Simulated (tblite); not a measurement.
**Geometry relaxation, with input and output: C₅H₇F₂S**

- system: C₅H₇F₂S, multiplicity 2
- method: GFN2-xTB geometry optimisation, gas phase (tblite 0.8.0)

It belongs to a series of runs on one base structure; here: H removed from sp3 C.

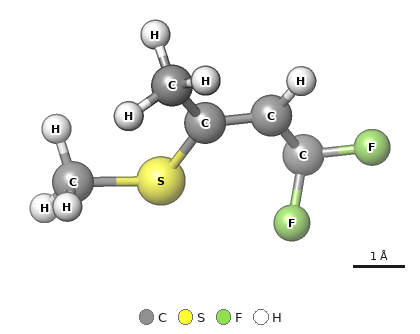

*The structure as given in the input (ball-and-stick view, seen at a tilt).*

## Key numbers

| quantity | value |
| --- | --- |
| outcome | converged |
| total energy | −732.3920 eV |
| hardware | 1 CPU thread, shared host |
| peak memory | 0.18 GiB |

## Input file
```
{"job": {"kind": "relax", "xc": "GFN2-xTB", "basis": "xTB"}, "charge": 0, "multiplicity": 2}
C      2.360600    -0.657700    -0.369700
S      0.630000    -1.225600    -0.221700
C     -0.385700     0.183500     0.193100
C      0.167800     1.567400     0.336400
C     -1.703500    -0.066300     0.349200
C     -2.234800    -1.467300     0.173500
F     -1.872400    -1.974000    -1.060000
F     -3.614200    -1.303500     0.096000
H      2.995300    -1.555500    -0.383700
H      2.577500    -0.003400     0.511400
H      2.500600    -0.029300    -1.272600
H     -0.526200     2.326300    -0.061400
H      1.080200     1.612900    -0.286200
H      0.401700     1.829300     1.384300
H     -2.381100     0.771000     0.589400
```

The first line tells a small driver script what to run in tblite; the rest is the geometry in Å.

Launch command:
```bash
OMP_NUM_THREADS=1 python <driver script> task.json out
```

## The program's output
```
step      E/eV     max force
  0    -731.20140    4.177
  1    -731.53525    2.869
  2    -731.86763    1.428
  3    -731.99623    0.851
  4    -732.11569    0.937
  5    -732.17416    0.940
  6    -732.21842    0.596
  7    -732.24418    0.433
  8    -732.25426    0.312
  9    -732.26349    0.247
 10    -732.26980    0.212
 11    -732.27390    0.139
 12    -732.27755    0.174
 13    -732.28285    0.192
 14    -732.28875    0.209
 15    -732.29411    0.186
 16    -732.29884    0.175
 17    -732.30389    0.210
 18    -732.30894    0.190
 19    -732.31316    0.145
 20    -732.31668    0.145
 21    -732.32098    0.212
 22    -732.32766    0.254
 23    -732.33631    0.236
 24    -732.34364    0.187
 25    -732.34813    0.161
 26    -732.35126    0.157
 27    -732.35409    0.211
 28    -732.35643    0.118
 29    -732.35793    0.076
 30    -732.35865    0.065
 31    -732.35906    0.069
 32    -732.36026    0.076
 33    -732.36152    0.092
 34    -732.36283    0.103
 35    -732.36394    0.110
 36    -732.36531    0.130
 37    -732.36730    0.144
 38    -732.37008    0.140
 39    -732.37271    0.127
 40    -732.37442    0.110
 41    -732.37549    0.103
 42    -732.37636    0.095
 43    -732.37708    0.063
 44    -732.37757    0.045
 45    -732.37785    0.049
 46    -732.37810    0.055
 47    -732.37850    0.053
 48    -732.37910    0.053
 49    -732.37984    0.062
 50    -732.38055    0.067
 51    -732.38123    0.071
 52    -732.38197    0.111
 53    -732.38268    0.078
 54    -732.38342    0.068
 55    -732.38417    0.061
 56    -732.38484    0.056
 57    -732.38537    0.058
 58    -732.38581    0.053
 59    -732.38622    0.046
 60    -732.38674    0.048
 61    -732.38725    0.057
 62    -732.38775    0.053
 63    -732.38811    0.039
 64    -732.38851    0.052
 65    -732.38890    0.059
 66    -732.38953    0.054
 67    -732.38996    0.052
 68    -732.39026    0.045
 69    -732.39048    0.044
 70    -732.39076    0.052
 71    -732.39109    0.054
 72    -732.39138    0.041
 73    -732.39160    0.038
 74    -732.39173    0.042
 75    -732.39187    0.035
 76    -732.39198    0.022
 77    -732.39202    0.015
 78    -732.39204    0.007
```

## Trajectory as extended XYZ (Å, eV, eV/Å), 15 of the 79 frames kept, from step=0 to step=78
```
15
Properties=species:S:1:pos:R:3:forces:R:3 step=0 energy=-731.20140
C     2.3606   -0.6577   -0.3697    0.1120   1.1480   0.4410
S     0.6300   -1.2256   -0.2217   -0.0210   0.4270   0.1290
C    -0.3857    0.1835    0.1931    0.3970  -0.0660   0.1250
C     0.1678    1.5674    0.3364    0.5590   0.0300  -0.6220
C    -1.7035   -0.0663    0.3492   -0.0980  -1.5040   0.1450
C    -2.2348   -1.4673    0.1735   -1.0320   3.5890  -1.8720
F    -1.8724   -1.9740   -1.0600   -0.1850  -0.4310   1.1410
F    -3.6142   -1.3035    0.0960    0.5850  -1.0030   0.3680
H     2.9953   -1.5555   -0.3837   -0.3720   0.5170  -0.0110
H     2.5775   -0.0034    0.5114    0.0390  -0.7610  -0.5810
H     2.5006   -0.0293   -1.2726   -0.0810  -0.6350   0.3610
H    -0.5262    2.3263   -0.0614    0.1460  -0.4180   0.2610
H     1.0802    1.6129   -0.2862   -0.2870   0.2910   0.4960
H     0.4017    1.8293    1.3843   -0.0570  -0.2640  -0.5090
H    -2.3811    0.7710    0.5894    0.2960  -0.9210   0.1290
15
Properties=species:S:1:pos:R:3:forces:R:3 step=6 energy=-732.21842
C     2.3439   -0.5996   -0.3456    0.2960   0.0510   0.0280
S     0.6527   -1.2127   -0.2191   -0.0500  -0.0630  -0.0120
C    -0.3191    0.1699    0.1853   -0.5030  -0.0350  -0.1990
C     0.2063    1.5543    0.3086    0.0790  -0.0110   0.0430
C    -1.6923   -0.0680    0.3215   -0.4390  -0.1250  -0.3830
C    -2.3744   -1.1515   -0.1343    0.0730  -0.1230   0.0900
F    -1.8727   -2.1179   -0.9112   -0.0840  -0.1360   0.1740
F    -3.6566   -1.4267    0.1568    0.2260   0.2140  -0.1290
H     2.9485   -1.4992   -0.3799    0.0970  -0.0800   0.0160
H     2.6211   -0.0214    0.5353   -0.0660   0.0260  -0.1970
H     2.4920   -0.0592   -1.2800   -0.0590   0.1230   0.1840
H    -0.5345    2.2723   -0.0464    0.0590  -0.0840  -0.0200
H     1.1201    1.6739   -0.2657    0.0170   0.0950  -0.0050
H     0.4151    1.7976    1.3492    0.1130   0.0400   0.1350
H    -2.3545    0.6961    0.7038    0.2390   0.1080   0.2740
15
Properties=species:S:1:pos:R:3:forces:R:3 step=11 energy=-732.27390
C     2.3578   -0.6037   -0.3440   -0.0360   0.0660   0.0200
S     0.6499   -1.2078   -0.2207    0.0220  -0.1090  -0.0490
C    -0.3471    0.1738    0.1445    0.0920  -0.0060  -0.0710
C     0.2085    1.5428    0.3152    0.0360   0.1100  -0.0390
C    -1.7215   -0.0546    0.2705    0.0600  -0.1000   0.0020
C    -2.3788   -1.1662   -0.1349   -0.0650  -0.0250   0.0470
F    -1.8824   -2.1605   -0.8768   -0.0420  -0.0190   0.1310
F    -3.6644   -1.4078    0.1393   -0.0630   0.0690  -0.0620
H     2.9651   -1.5041   -0.3778    0.0000   0.0530  -0.0110
H     2.6202   -0.0093    0.5229    0.0130   0.0050   0.0630
H     2.4868   -0.0366   -1.2600    0.0200   0.0270  -0.0340
H    -0.5237    2.2616   -0.0441   -0.0480   0.0980   0.0360
H     1.1189    1.6854   -0.2606    0.0360  -0.0380  -0.0150
H     0.4312    1.7906    1.3565   -0.0130  -0.1250   0.0290
H    -2.3250    0.7042    0.7479   -0.0110  -0.0090  -0.0470
15
Properties=species:S:1:pos:R:3:forces:R:3 step=17 energy=-732.30389
C     2.3625   -0.5788   -0.3397   -0.0490  -0.0280  -0.0150
S     0.6645   -1.2211   -0.2488    0.0030   0.1540  -0.0360
C    -0.3441    0.1691    0.0754    0.0730  -0.0140   0.0910
C     0.2115    1.5403    0.3002    0.0020  -0.1240   0.0260
C    -1.7120   -0.0729    0.2508    0.0630   0.0780   0.0170
C    -2.3994   -1.1801   -0.1048   -0.0210  -0.0700  -0.0810
F    -1.9152   -2.2275   -0.7763   -0.0240  -0.0570   0.0530
F    -3.7118   -1.3405    0.0931    0.0170   0.0460   0.0540
H     2.9818   -1.4679   -0.3832    0.0690  -0.0170  -0.0160
H     2.6139   -0.0007    0.5425   -0.0430   0.0160   0.0130
H     2.4906   -0.0018   -1.2494    0.0240   0.0640  -0.0020
H    -0.5175    2.2950   -0.0103    0.1210  -0.1650   0.0480
H     1.1320    1.6896   -0.2645   -0.1290   0.0340   0.0380
H     0.4340    1.7099    1.3611   -0.0040  -0.0360  -0.1040
H    -2.2953    0.6955    0.7319   -0.1030   0.1200  -0.0850
15
Properties=species:S:1:pos:R:3:forces:R:3 step=22 energy=-732.32766
C     2.3684   -0.5556   -0.3431    0.0980   0.0450  -0.0170
S     0.6783   -1.2136   -0.2986    0.0100  -0.1730  -0.0770
C    -0.3366    0.1506    0.0604   -0.1410  -0.0680   0.0120
C     0.2217    1.5059    0.3026    0.0030   0.0430   0.0630
C    -1.7055   -0.0759    0.2341   -0.1320  -0.0310  -0.0990
C    -2.4146   -1.1828   -0.1015    0.0330   0.1210   0.0880
F    -1.9552   -2.3026   -0.6645   -0.0130   0.0600   0.0470
F    -3.7386   -1.2694    0.0789    0.0370  -0.0420   0.0230
H     3.0120   -1.4316   -0.3953   -0.0500   0.0690  -0.0100
H     2.5898    0.0080    0.5591   -0.0300  -0.0320  -0.0420
H     2.5073    0.0513   -1.2351    0.0180  -0.0010   0.0620
H    -0.4969    2.2697    0.0294   -0.2200   0.0510  -0.0060
H     1.1196    1.6998   -0.2690    0.1670  -0.0740  -0.0740
H     0.4483    1.6309    1.3587    0.1350   0.0900   0.1960
H    -2.3024    0.7233    0.6618    0.0850  -0.0590  -0.1660
15
Properties=species:S:1:pos:R:3:forces:R:3 step=28 energy=-732.35643
C     2.3780   -0.5236   -0.3524   -0.0720  -0.0290   0.0120
S     0.6973   -1.2230   -0.3847   -0.0550   0.0220   0.0120
C    -0.3318    0.1172    0.0521    0.1030   0.0560  -0.0120
C     0.2338    1.4703    0.3276    0.0230   0.0300   0.0030
C    -1.7072   -0.0763    0.1749    0.0770   0.0360  -0.0250
C    -2.4391   -1.1862   -0.0675   -0.0180   0.0070  -0.0320
F    -2.0047   -2.3631   -0.5107    0.0390  -0.1070  -0.0040
F    -3.7682   -1.2047    0.0757   -0.0710  -0.0730   0.0120
H     3.0447   -1.3761   -0.4169    0.0180  -0.0440  -0.0090
H     2.5445    0.0063    0.5773    0.0250   0.0010   0.0550
H     2.5349    0.1245   -1.2084   -0.0110   0.0260  -0.0270
H    -0.5198    2.2253    0.1016    0.0810  -0.0160   0.0530
H     1.1187    1.6747   -0.2742   -0.1130   0.0180   0.0210
H     0.5121    1.5772    1.3823   -0.0090  -0.0170  -0.0770
H    -2.2976    0.7654    0.5015   -0.0190   0.0890   0.0160
15
Properties=species:S:1:pos:R:3:forces:R:3 step=33 energy=-732.36152
C     2.3723   -0.5224   -0.3496    0.0180  -0.0100   0.0080
S     0.6919   -1.2222   -0.3957    0.0380   0.0220   0.0210
C    -0.3288    0.1205    0.0419   -0.0590  -0.0060  -0.0080
C     0.2377    1.4686    0.3314   -0.0150   0.0130  -0.0100
C    -1.7063   -0.0713    0.1557   -0.0710  -0.0090   0.0060
C    -2.4424   -1.1861   -0.0777   -0.0170   0.0640   0.0490
F    -2.0066   -2.3817   -0.4733    0.0690  -0.0010  -0.0090
F    -3.7738   -1.2194    0.0769    0.0870   0.0280  -0.0050
H     3.0441   -1.3725   -0.4234   -0.0280  -0.0100  -0.0120
H     2.5426   -0.0031    0.5888   -0.0200  -0.0350  -0.0360
H     2.5299    0.1361   -1.2007   -0.0190  -0.0140   0.0480
H    -0.5135    2.2289    0.1323   -0.0350   0.0290   0.0110
H     1.1060    1.6841   -0.2829    0.0330   0.0320  -0.0370
H     0.5299    1.5638    1.3801    0.0440  -0.0430   0.0160
H    -2.2875    0.7848    0.4741   -0.0230  -0.0590  -0.0430
15
Properties=species:S:1:pos:R:3:forces:R:3 step=39 energy=-732.37271
C     2.3579   -0.5407   -0.3399   -0.0230   0.0330   0.0060
S     0.6723   -1.2110   -0.3927   -0.0730  -0.0560   0.0140
C    -0.3415    0.1468    0.0225    0.0190   0.0060  -0.0420
C     0.2403    1.4844    0.3332    0.0230  -0.0330  -0.0080
C    -1.7185   -0.0498    0.1185    0.0420   0.0460  -0.0090
C    -2.4225   -1.1920   -0.0623    0.0650  -0.0880  -0.0640
F    -1.9392   -2.3876   -0.4158   -0.0460   0.0850   0.0630
F    -3.7492   -1.2572    0.0848   -0.0340  -0.0130  -0.0290
H     3.0182   -1.3956   -0.4522   -0.0230   0.0320  -0.0060
H     2.5314   -0.0544    0.6118    0.0570  -0.0020   0.0740
H     2.5044    0.1536   -1.1604    0.0530   0.0050  -0.0490
H    -0.5178    2.2590    0.2248    0.0130  -0.0710   0.0390
H     1.0694    1.7289   -0.3281   -0.0140   0.0140   0.0090
H     0.6074    1.5112    1.3645    0.0160   0.0370  -0.0580
H    -2.3168    0.8124    0.3694   -0.0740   0.0050   0.0620
15
Properties=species:S:1:pos:R:3:forces:R:3 step=45 energy=-732.37785
C     2.3481   -0.5374   -0.3328    0.0220  -0.0040  -0.0020
S     0.6628   -1.2112   -0.3931    0.0040   0.0080   0.0010
C    -0.3472    0.1559   -0.0017    0.0150   0.0050   0.0370
C     0.2471    1.4813    0.3300    0.0060   0.0150   0.0010
C    -1.7249   -0.0374    0.0956    0.0120  -0.0090   0.0090
C    -2.4163   -1.1904   -0.0674   -0.0140  -0.0040   0.0030
F    -1.9217   -2.3946   -0.3589    0.0010   0.0040  -0.0030
F    -3.7439   -1.2637    0.0740   -0.0390  -0.0050  -0.0300
H     3.0043   -1.3911   -0.4668    0.0080  -0.0250   0.0020
H     2.5352   -0.0773    0.6313    0.0060   0.0110   0.0030
H     2.5045    0.1675   -1.1436   -0.0100   0.0180   0.0070
H    -0.5185    2.2523    0.2784   -0.0040  -0.0150   0.0060
H     1.0532    1.7537   -0.3490   -0.0300  -0.0050  -0.0200
H     0.6520    1.4820    1.3466    0.0160  -0.0020  -0.0270
H    -2.3392    0.8183    0.3354    0.0080   0.0080   0.0140
15
Properties=species:S:1:pos:R:3:forces:R:3 step=50 energy=-732.38055
C     2.3509   -0.5347   -0.3254   -0.0300  -0.0070   0.0080
S     0.6628   -1.2039   -0.3981    0.0010  -0.0400   0.0120
C    -0.3507    0.1576    0.0005   -0.0110  -0.0490   0.0040
C     0.2522    1.4789    0.3272   -0.0350  -0.0320  -0.0050
C    -1.7303   -0.0338    0.0854   -0.0050   0.0180   0.0160
C    -2.4219   -1.1898   -0.0594    0.0070   0.0070  -0.0200
F    -1.9152   -2.3994   -0.3000    0.0140  -0.0470  -0.0260
F    -3.7542   -1.2664    0.0332    0.0110   0.0410   0.0020
H     2.9984   -1.3927   -0.4804    0.0150   0.0410  -0.0080
H     2.5420   -0.0959    0.6481    0.0050  -0.0110   0.0030
H     2.5014    0.1932   -1.1168    0.0220  -0.0210  -0.0040
H    -0.5224    2.2393    0.3411   -0.0340   0.0560   0.0020
H     1.0140    1.7742   -0.3921   -0.0170   0.0010  -0.0190
H     0.7139    1.4529    1.3165    0.0550   0.0310   0.0230
H    -2.3453    0.8285    0.2983    0.0010   0.0120   0.0120
15
Properties=species:S:1:pos:R:3:forces:R:3 step=56 energy=-732.38484
C     2.3498   -0.5434   -0.3168    0.0220   0.0110   0.0050
S     0.6608   -1.2102   -0.3680   -0.0160   0.0000   0.0250
C    -0.3540    0.1516    0.0343    0.0210   0.0140   0.0090
C     0.2442    1.4839    0.3241    0.0360   0.0230  -0.0200
C    -1.7344   -0.0340    0.1106    0.0310   0.0130  -0.0250
C    -2.4209   -1.1879   -0.0681    0.0130  -0.0440  -0.0290
F    -1.9003   -2.3892   -0.3319   -0.0540   0.0130  -0.0050
F    -3.7540   -1.2684   -0.0055    0.0040   0.0060   0.0190
H     2.9966   -1.3987   -0.4844    0.0060  -0.0130   0.0030
H     2.5615   -0.1080    0.6535   -0.0220   0.0030   0.0250
H     2.5010    0.1837   -1.1080   -0.0280   0.0180  -0.0200
H    -0.5376    2.2394    0.3633    0.0170  -0.0230   0.0310
H     0.9638    1.7789   -0.4394   -0.0170  -0.0020  -0.0160
H     0.7665    1.4818    1.2846   -0.0160   0.0050  -0.0090
H    -2.3475    0.8286    0.3298    0.0040  -0.0240   0.0060
15
Properties=species:S:1:pos:R:3:forces:R:3 step=61 energy=-732.38725
C     2.3513   -0.5441   -0.3047   -0.0220  -0.0110   0.0020
S     0.6612   -1.2134   -0.3388    0.0260  -0.0230   0.0020
C    -0.3511    0.1513    0.0560   -0.0010  -0.0140  -0.0220
C     0.2481    1.4883    0.3173   -0.0070  -0.0020   0.0270
C    -1.7316   -0.0348    0.1106   -0.0110  -0.0380   0.0000
C    -2.4180   -1.1883   -0.0823   -0.0210   0.0250   0.0180
F    -1.9074   -2.3969   -0.3245    0.0020   0.0060  -0.0310
F    -3.7532   -1.2591   -0.0415   -0.0010   0.0160   0.0280
H     2.9955   -1.3977   -0.4938    0.0000   0.0160   0.0130
H     2.5675   -0.1275    0.6737    0.0150   0.0210  -0.0280
H     2.4877    0.1944   -1.0896   -0.0230  -0.0040   0.0450
H    -0.5407    2.2286    0.4288    0.0140   0.0000  -0.0200
H     0.8998    1.7959   -0.5016   -0.0060   0.0290   0.0430
H     0.8362    1.4866    1.2388    0.0250  -0.0050  -0.0510
H    -2.3497    0.8245    0.3297    0.0080  -0.0180  -0.0250
15
Properties=species:S:1:pos:R:3:forces:R:3 step=67 energy=-732.38996
C     2.3475   -0.5442   -0.2946    0.0150   0.0110   0.0120
S     0.6650   -1.2259   -0.3206    0.0190   0.0000   0.0160
C    -0.3454    0.1457    0.0545    0.0040  -0.0110   0.0030
C     0.2520    1.4857    0.3146    0.0030   0.0070  -0.0290
C    -1.7257   -0.0439    0.1054   -0.0100   0.0480  -0.0180
C    -2.4217   -1.1904   -0.0869    0.0170  -0.0010   0.0110
F    -1.9252   -2.4033   -0.3373   -0.0130   0.0060  -0.0150
F    -3.7571   -1.2426   -0.0330   -0.0090  -0.0180   0.0090
H     3.0017   -1.3876   -0.4926    0.0040   0.0140   0.0000
H     2.5702   -0.1250    0.6809    0.0040  -0.0060   0.0120
H     2.4653    0.2040   -1.0716    0.0010  -0.0030  -0.0160
H    -0.5381    2.2193    0.4584    0.0100  -0.0250   0.0140
H     0.8730    1.8176   -0.5196   -0.0190  -0.0180   0.0030
H     0.8798    1.4824    1.2090   -0.0300  -0.0300  -0.0160
H    -2.3458    0.8163    0.3114    0.0030   0.0250   0.0140
15
Properties=species:S:1:pos:R:3:forces:R:3 step=72 energy=-732.39138
C     2.3486   -0.5432   -0.2790    0.0040   0.0000  -0.0060
S     0.6703   -1.2345   -0.2853   -0.0160  -0.0110   0.0110
C    -0.3444    0.1418    0.0600   -0.0110  -0.0040  -0.0130
C     0.2536    1.4843    0.3031   -0.0140  -0.0170   0.0190
C    -1.7262   -0.0404    0.1022   -0.0060  -0.0220  -0.0020
C    -2.4224   -1.1881   -0.0889   -0.0240   0.0080  -0.0180
F    -1.9321   -2.3997   -0.3582    0.0230   0.0340   0.0050
F    -3.7588   -1.2414   -0.0420    0.0040   0.0130   0.0190
H     3.0045   -1.3803   -0.4947    0.0140  -0.0060  -0.0010
H     2.5853   -0.1329    0.6971    0.0050   0.0120  -0.0040
H     2.4458    0.2088   -1.0550    0.0160   0.0150   0.0070
H    -0.5358    2.2030    0.5062   -0.0030   0.0160  -0.0040
H     0.8218    1.8369   -0.5593   -0.0110  -0.0170  -0.0120
H     0.9292    1.4721    1.1601    0.0010  -0.0110   0.0040
H    -2.3440    0.8217    0.3119    0.0180  -0.0110  -0.0060
15
Properties=species:S:1:pos:R:3:forces:R:3 step=78 energy=-732.39204
C     2.3512   -0.5405   -0.2781   -0.0010   0.0000   0.0010
S     0.6737   -1.2385   -0.2802    0.0040   0.0040  -0.0010
C    -0.3451    0.1369    0.0573    0.0010   0.0020  -0.0030
C     0.2517    1.4788    0.3028   -0.0010   0.0000   0.0030
C    -1.7270   -0.0410    0.0994   -0.0010  -0.0010   0.0010
C    -2.4279   -1.1846   -0.0933   -0.0020   0.0010   0.0010
F    -1.9345   -2.3944   -0.3627   -0.0030  -0.0050  -0.0030
F    -3.7632   -1.2376   -0.0313    0.0010  -0.0020   0.0000
H     3.0110   -1.3750   -0.4933   -0.0020  -0.0010   0.0010
H     2.5873   -0.1277    0.6972    0.0030   0.0030  -0.0030
H     2.4472    0.2127   -1.0534    0.0000   0.0010   0.0040
H    -0.5361    2.1992    0.5073   -0.0010   0.0020   0.0010
H     0.8169    1.8311   -0.5617    0.0040  -0.0050  -0.0030
H     0.9288    1.4640    1.1585    0.0040  -0.0010   0.0000
H    -2.3384    0.8246    0.3096   -0.0060   0.0020   0.0010
```

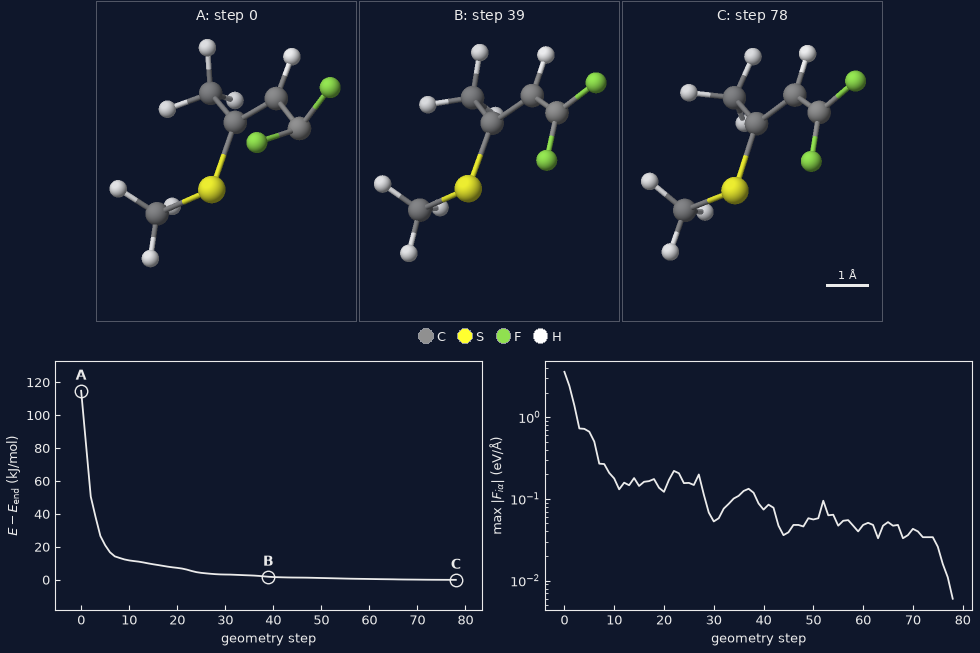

*Frames of the relaxation (ball-and-stick view, seen at a tilt) above the curves, on which the letters mark them (steps are counted from 0).*

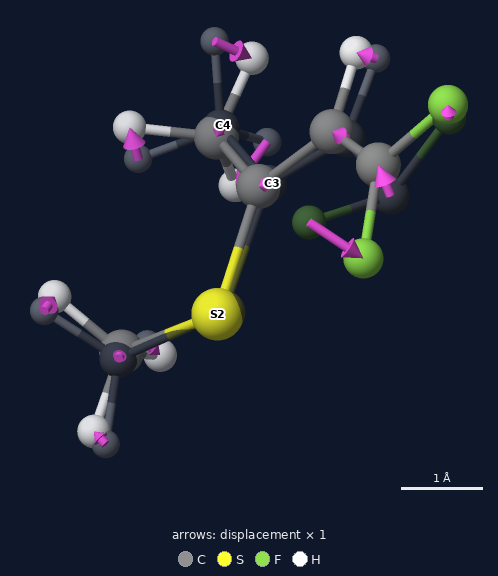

*Start (faint) and end (solid) with the displacements as pink arrows, at true length (ball-and-stick view, seen at a tilt). The two geometries are laid on each other by the best rigid fit.*

The atom that moves furthest after the best rigid fit is F7 (0.83 Å). By element the largest moves are F 0.83 Å, H 0.68 Å, C 0.42 Å, S 0.07 Å. Among the contacts that change: C5–C6 1.509 → 1.355 Å, C6–F8 1.391 → 1.338 Å, C6–F7 1.382 → 1.334 Å, C3–C5 1.350 → 1.394 Å. Among the angles that change: C5–C6–F8 104.3° → 122.9°, C5–C6–F7 110.6° → 127.1°, C3–C5–C6 120.1° → 128.0°. The energy falls by 114.9 kJ/mol in 78 geometry steps. Largest force component: 3.6 eV/Å at the start, 0.006 eV/Å at the end. (Atoms are counted from 1 in the order of the input.)

Run time: the GFN2-xTB geometry optimisation behind this (15 atoms in its input) took 0.5 s on one thread of Arm Neoverse V1. The machine was shared with other jobs, which can slow a run.
